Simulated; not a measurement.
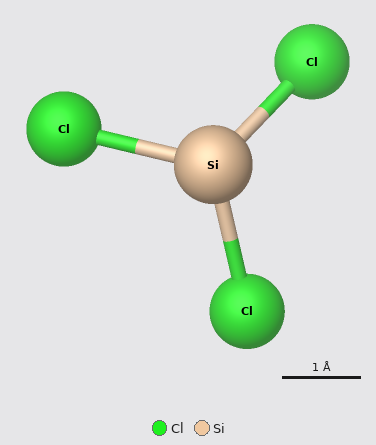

Figure 1. The input geometry (ball-and-stick view, seen at a tilt). Bond lengths as drawn: Cl–Si 2.04 Å.

# Single-point calculation of SiCl₃

- system: SiCl₃, multiplicity 4, SMILES Cl[Si](Cl)Cl
- method: wB97X/aug-cc-pVDZ, UKS

The run did not end well. The geometry is that of the parent species in another charge or spin state. The geometry comes from this level: PBE0-D4/def2-TZVP.

Input file:
```yaml
crystal:
  periodic: [false, false, false]
  atoms:
    - {symbol: Cl, position_ang: [-1.524800, -0.591600, 1.030100]}
    - {symbol: Si, position_ang: [0.116100, 0.389400, 0.310600]}
    - {symbol: Cl, position_ang: [1.694700, -0.903800, 0.219000]}
    - {symbol: Cl, position_ang: [-0.286000, 1.105900, -1.559700]}
basis:
  gaussian:
    orbitals: aug-cc-pVDZ
magnetization:
  spin_polarized: true
  initial_magnetization: 3
hamiltonian:
  xc: {name: wB97X}
accuracy: high
output: {orbitals: {seedname: orbitals}}
```

Hardware: 1 thread of Arm Neoverse V2, 24 GiB of memory available, shared host.

Command:
```bash
dft run molecule.yaml --threads 1 --pin off --max-ram 3480MiB --events-out events.jsonl --progress --plain --runs-dir runs
```

The program's output:
```
Functional definition: wB97X
  name "wB97X"
  parameter omega = 0.3/bohr
  parameter cx = 0.157706
  parameter cx1 = 0.726479
  parameter cx2 = 1.04760
  parameter cx3 = -5.70635
  parameter cx4 = 13.2794
  parameter css1 = -4.33879
  parameter css2 = 18.2308
  parameter css3 = -31.7430
  parameter css4 = 17.2901
  parameter cos1 = 2.37031
  parameter cos2 = -11.3995
  parameter cos3 = 6.58405
  parameter cos4 = -3.78132
  exchange = spin_sum(e_x_unif_sr(omega)*poly(b97_u_x, 1 - cx, cx1, cx2, cx3, cx4)) + cx*exact_x_sr(omega)
      + exact_x_lr(omega)
  correlation = spin_sum(e_c_pw_same_spin*poly(b97_u_same, 1, css1, css2, css3, css4))
      + integral(e_c_pw_opposite_spin*poly(b97_u_opposite, 1, cos1, cos2, cos3, cos4))
2178 factors; integrals over basis functions are off by at most 3.2e-9 eV
518 factors; integrals over basis functions are off by at most 2.2e-9 eV
mean field evaluation 1: about -45439.5584 eV, gradient 7.1e0 eV
mean field evaluation 2: about -45439.9697 eV, gradient 3.4e0 eV
mean field evaluation 4: about -45440.0721 eV, gradient 3.6e-1 eV
mean field evaluation 8: about -45440.1896 eV, gradient 4.8e-2 eV
mean field evaluation 16: about -45440.1897 eV, gradient 1.1e-3 eV
mean field evaluation 32: about -45440.2720 eV, gradient 6.4e-3 eV
```

What the run reported:

| quantity | value |
| --- | --- |
| outcome | stopped at the time limit |
| wall time | 4.6 min |
| peak memory | 1.1 GiB |

The run was cut off by its time limit, so the output is incomplete.
